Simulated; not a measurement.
# The band structure of 1T-BiSCl monolayer

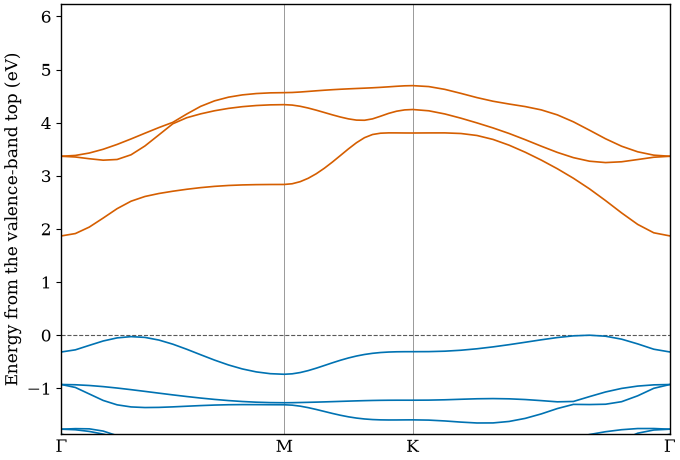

1T-BiSCl monolayer, a = 4.015 Å in the plane. The plot shows bands computed with PBE (a plane-wave cutoff of 420 eV and 12 × 12 × 1 k-points). Zero is the top of the valence band.

Along this path the valence-band top lies between Γ and K (about 31 % of the way from Γ) and the conduction-band bottom at Γ. That makes an indirect gap of 1.87 eV. Vertical transitions start at 2.18 eV, at Γ. The uppermost valence band stands alone and spans 0.7 eV. Gaps from PBE tend to fall short of measured ones, often by a third or more. Spin–orbit coupling is left out.

| point | highest filled (eV) | lowest empty (eV) | difference (eV) |
| --- | --- | --- | --- |
| Γ | −0.32 | 1.87 | 2.18 |
| M | −0.74 | 2.84 | 3.57 |
| K | −0.31 | 3.81 | 4.12 |

Cost of the run (SCF, bands and DOS, PBE-D3(BJ), BiSCl, 3 atoms, k-mesh 12×12×1, cutoff 420 eV): 5.8 s of wall time on 2 threads of Intel Xeon 6975P-C (Granite Rapids), shared host.
